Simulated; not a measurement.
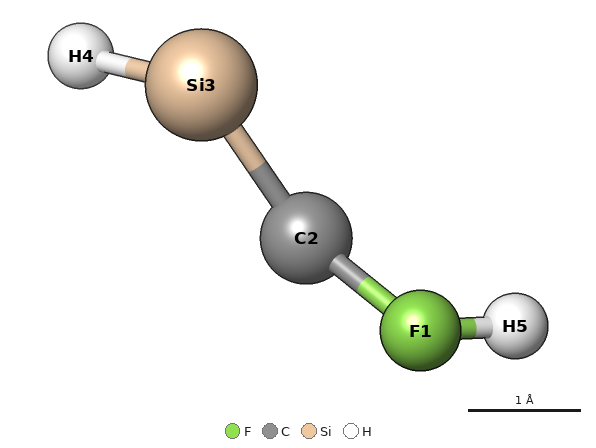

The atoms are numbered. State: charge +1, singlet. The computed structure is the end point of a PBE-D4/def2-SVP optimisation. No frequency run is at hand to confirm it as a minimum.

> What is the geometry at F1?

F1 has 2 neighbours (C2 at 1.50, H5 at 0.97 Å); the arrangement is bent.

> What is the geometry at Si3?

Si3 has 2 neighbours (C2 at 1.69, H4 at 1.51 Å); the arrangement is bent.

> Describe the coordination of atom 2.

C2 has 2 neighbours (F1 at 1.50, Si3 at 1.69 Å); the arrangement is bent.

The run behind this (5 atoms in its input) took 7.5 s of wall time on 2 threads of Intel Xeon 6975P-C. The host was shared with other jobs. The program was a development build.
